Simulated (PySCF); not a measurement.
C$_{3}$H$_{7}$ClO$_{2}$Si (SMILES CC(=O)O[SiH2]CCl)

```xyz
14

C     2.5743    0.4449    0.2097
C     1.4068   -0.3010    0.7873
O     1.4695   -1.1057    1.6758
O     0.2475    0.0169    0.2125
Si   -1.1764   -0.6483    0.7310
C    -2.4279    0.2024   -0.4265
Cl   -2.5048    1.9358   -0.0196
H     3.3477   -0.2630   -0.0799
H     2.2622    1.0388   -0.6433
H     2.9891    1.0950    0.9778
H    -1.4259   -0.2746    2.1154
H    -1.1661   -2.0872    0.4889
H    -2.1680    0.1407   -1.4803
H    -3.4288   -0.1952   -0.2909
```

Geometry: GFN2-xTB.

Level of theory: CAM-B3LYP/def2-SVPD, SCF density, gas phase in PySCF 2.14.0.

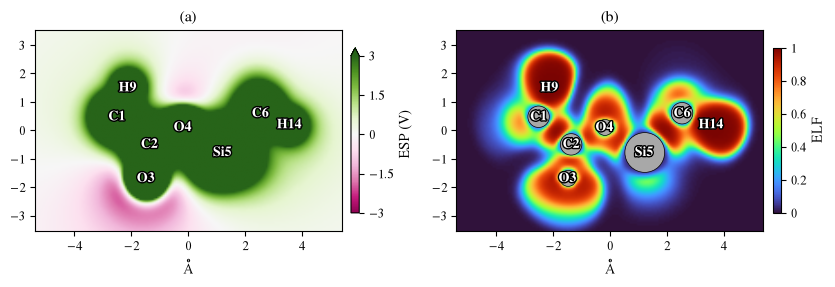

Figure 1. (a) electrostatic potential; (b) electron localisation function on the plane of atoms C1, C2 and O3. Grey discs cover the atomic cores in the ELF map.

Question: What does the map show?

Answer:
- The section cuts through C, O, Si and H sites.
- C–O (1.20 Å): the ELF peaks at about 0.85 between the atoms (a short, multiple covalent bond).
- C–C (1.50 Å): the ELF peaks at about 1 between the atoms, as expected for a covalent bond.
- Si–O (1.65 Å): the ELF peaks at about 0.90 between the atoms, as expected for a polar covalent bond.
- C–Si (1.91 Å): the ELF peaks at about 1 between the atoms: localised, covalent bonding.
- C–H (1.09 Å): the ELF climbs to about 1 towards the hydrogen, as it does in any bond to H: an ordinary covalent bond to hydrogen.
- The ELF also peaks beside O3 and O4, away from the bonds: lone-pair regions.
- In this plane, outside the dense part of the molecule, the potential is most negative (−1.9 V) near O3.

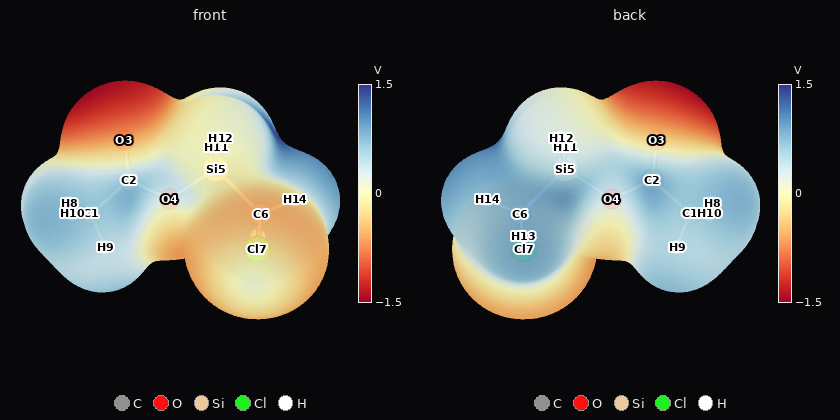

Figure 2. The electrostatic potential painted on the density surface at 0.001 e/bohr³, seen from the front and from behind; red is negative and blue positive.

Question: Describe the electrostatic potential map.

Answer: The most negative region (about −1.4 V) lies over O3, the most positive (about +1.3 V) over Si5. O3 is a likely acceptor of a hydrogen bond.

Question: How polar is the molecule by this calculation?

Answer: Its dipole moment is 1.89 D.

Run time: the TDDFT CAM-B3LYP/def2-SVPD run behind this (14 atoms in its input) took 56 s (wall time) on one thread of Arm Neoverse V2, with a peak memory of 0.96 GiB. The host was shared with other jobs, which can slow a run.
